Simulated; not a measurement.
```sh
dft run in.yaml --threads 2 --pin off --events-out ev --progress --plain --max-ram 4352MiB
```

```yaml
crystal:
  periodic: [false, false, false]
  atoms:
    - {symbol: C, position_ang: [0.864283, 0.219738, 1.158296]}
    - {symbol: Se, position_ang: [-0.078194, -0.208376, -0.230913]}
    - {symbol: H, position_ang: [-1.611109, -0.530184, -0.420508]}
    - {symbol: H, position_ang: [0.345588, -1.558159, -0.637506]}
    - {symbol: H, position_ang: [-0.099074, 0.333786, -1.712437]}
    - {symbol: H, position_ang: [0.570367, 1.226624, 1.487763]}
basis:
  gaussian: {orbitals: def2-TZVPP}
hamiltonian: {xc: pbe0, dispersion: d4}
output: {orbitals: {seedname: orbitals}}
```

What structure does this define?

Formula CH₄Se. This geometry has Cs symmetry. Coordination, clear cases only: 1 C bent.

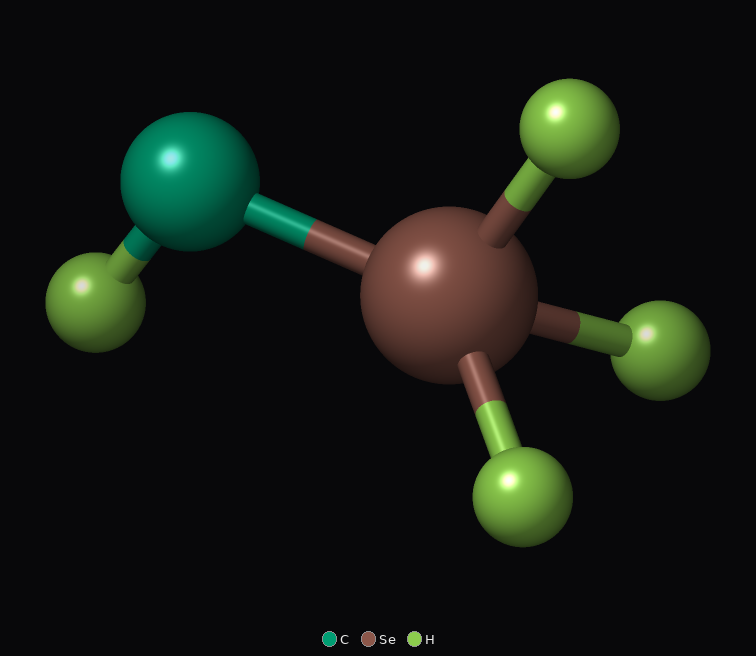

Run time: the PBE0-D4/def2-TZVPP run behind this (6 atoms in its input) took 1.8 s of wall time on 2 threads of Intel Xeon Platinum 8259CL. The host was shared, and the program was a development build.
